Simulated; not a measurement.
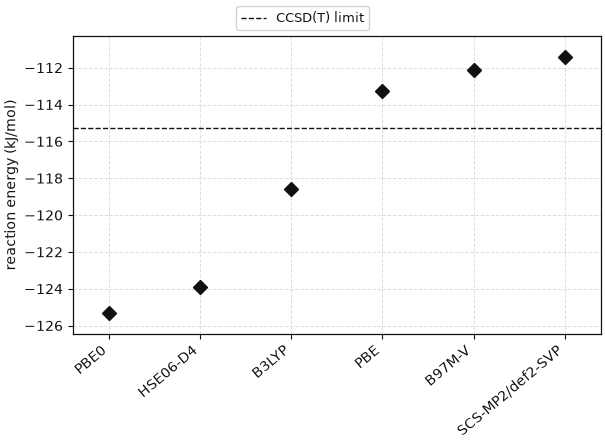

Electronic reaction energy of C₂H₇InO (C[O][InH][CH3]) + HBr (Br) → CH₄BrIn ([CH3][InH][Br]) + CH₄O (CO) (SMILES in brackets) at several levels (functionals in def2-TZVPP unless a basis is named), isolated molecules at PBE0-D4 triple-zeta geometries, minima by their frequencies, no zero-point or thermal terms. The line is frozen-core CCSD(T) at the basis limit (MP2 extrapolated from triple and quadruple zeta, plus CCSD(T) less MP2 in a smaller set). No dispersion term is added to PBE0, B3LYP and PBE. The distance of SCS-MP2/def2-SVP to the limit includes basis error. Core potentials past Kr.

Q: What do zero-point energy and temperature add?

A: Zero-point change 13.5 kJ/mol; at 298.15 K and 1 bar the CCSD(T) limit plus thermal terms gives an enthalpy of reaction of −103.9 and a free energy of −108.1 kJ/mol (harmonic PBE0-D4 modes, ideal gas).

Q: Which level comes closest to the line (CCSD(T) limit), and which misses most?

A: Closest PBE (−113.3 kJ/mol), against −115.3 kJ/mol; farthest PBE0 (−125.3 kJ/mol).

Note: no scalar relativity up to krypton; outer-core shells are correlated without core-valence functions, which makes the correlated values less sure; spin-orbit coupling is left out, and with In it can shift these values; one conformer of each flexible molecule.
